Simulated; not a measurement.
# CH4BSi (doublet): what the fields show

Input file:

```
crystal:
  periodic: [false, false, false]
  atoms:
    - { symbol: C, position_ang: [-0.85591, 0.74303, -0.29528] }
    - { symbol: B, position_ang: [0.4302, 0.04849, 0.27734] }
    - { symbol: Si, position_ang: [1.4233, -1.4281, 0.424] }
    - { symbol: H, position_ang: [0.43438, 1.03095, 0.91269] }
    - { symbol: H, position_ang: [-0.71336, 1.80761, -0.48816] }
    - { symbol: H, position_ang: [-1.19208, 0.29363, -1.23131] }
    - { symbol: H, position_ang: [2.5999, -2.13352, 0.91076] }
magnetization:
  spin_polarized: true
  initial_magnetization: 1
basis:
  gaussian: { orbitals: def2-SVP }
hamiltonian:
  xc: b3lyp
relax:
  f_tol: 0.02
  max_steps: 50
output:
  orbitals: {}
```

Run with:

```sh
dft run input.yaml --threads 2 --pin off --max-ram 3072MiB --backend cpu --events-out ev --progress --plain --runs-dir out
```

The fields are those of the run's last geometry, not of the input's.

⟨S²⟩ = 0.86, above the pure value of 0.75.

Computed with an electronic-structure code, UKS B3LYP/def2-SVP.

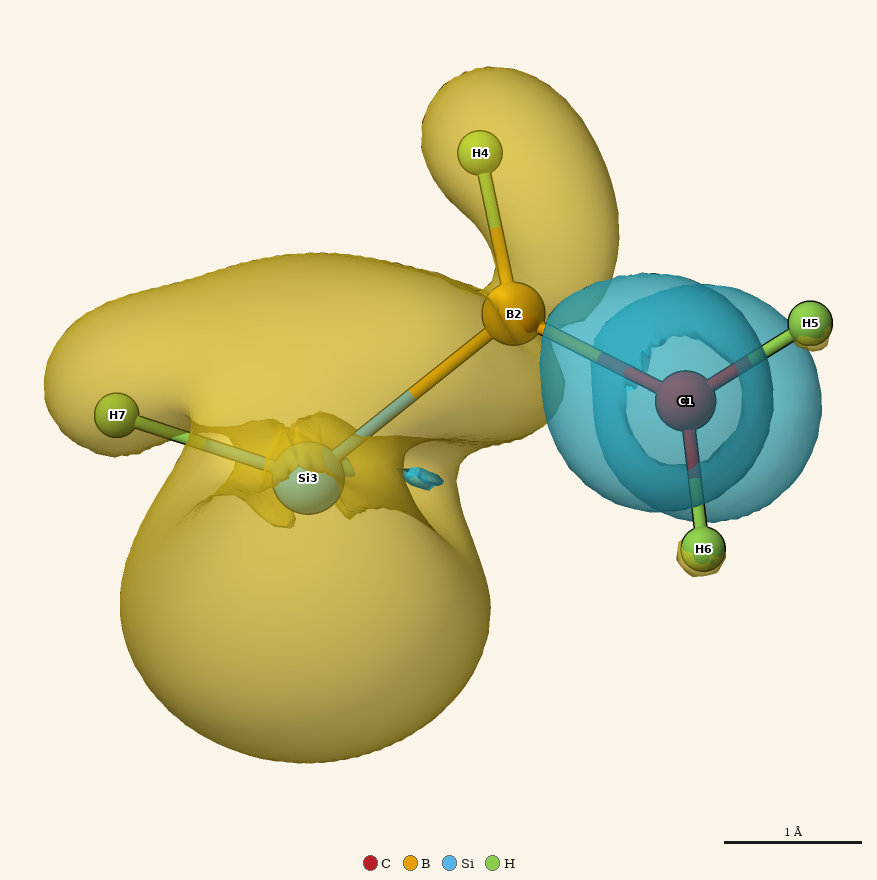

Figure 1. Isosurfaces of the spin density (α minus β) at +0.015 (yellow) and −0.015 e/Å³ (cyan), seen at an oblique angle.

Describe the spin distribution.

Answer. The unpaired spin (1 electron) lies mostly on Si3 (about 1.0) and B2 (about 0.1), in electrons by Hirshfeld's partition, with opposite, polarisation-induced spin on C1.

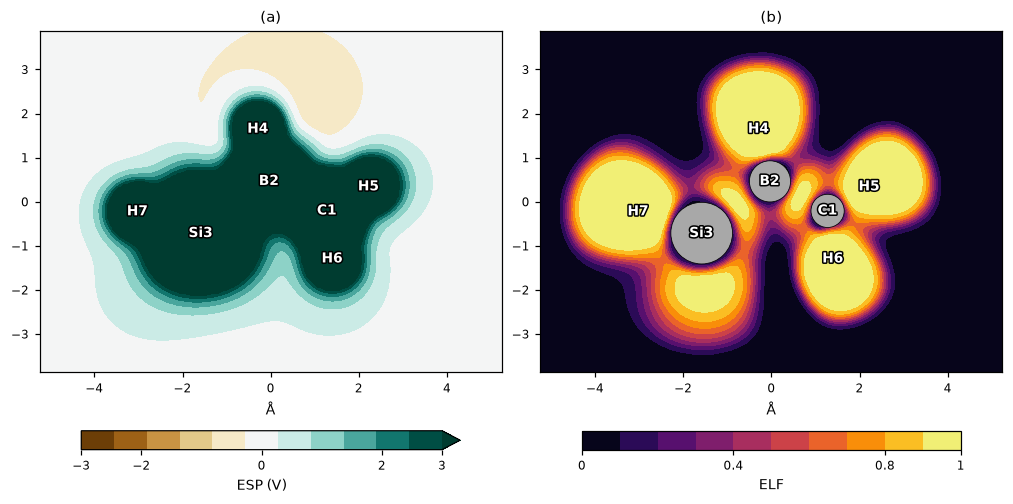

Figure 2. (a) electrostatic potential; (b) electron localisation function on the molecular plane. Grey discs cover the atomic cores in the ELF map.

What does the map show?

Answer. Atoms in the plane: C, B, Si and H. C–B (1.47 Å): the ELF peaks at about 0.95 between the atoms: localised, covalent bonding. Si–B (1.94 Å): the ELF peaks at about 0.95 between the atoms (localised, covalent bonding). C–H (1.10 Å): the ELF climbs to about 1 towards the hydrogen, as it does in any bond to H; an ordinary covalent bond to hydrogen. B–H (1.21 Å): the ELF climbs to about 1 towards the hydrogen: an ordinary covalent bond to hydrogen. Si–H (1.51 Å): the ELF climbs to about 1 towards the hydrogen. The ELF also peaks beside Si3, away from the bonds: non-bonding electrons, paired or unpaired. In this plane, outside the dense part of the molecule, the potential is most negative (−0.6 V) near H4.

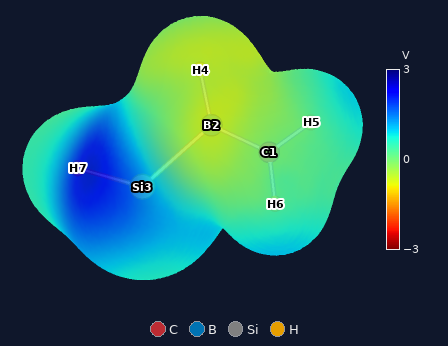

Figure 3. The electrostatic potential painted on the density surface at 0.004 e/bohr³, seen at a tilt; red is negative and blue positive.

Describe the electrostatic potential map.

Answer. The most negative region (about −0.7 V) lies over the π face of C1, the most positive (about +2.5 V) over Si3.

Run time: the B3LYP/def2-SVP relaxation behind this (7 atoms in its input) took 19 s (wall time) on 2 threads of Intel Xeon Platinum 8488C (Sapphire Rapids), with a peak memory of 0.18 GiB. The host was shared with other jobs. The program was a development build.
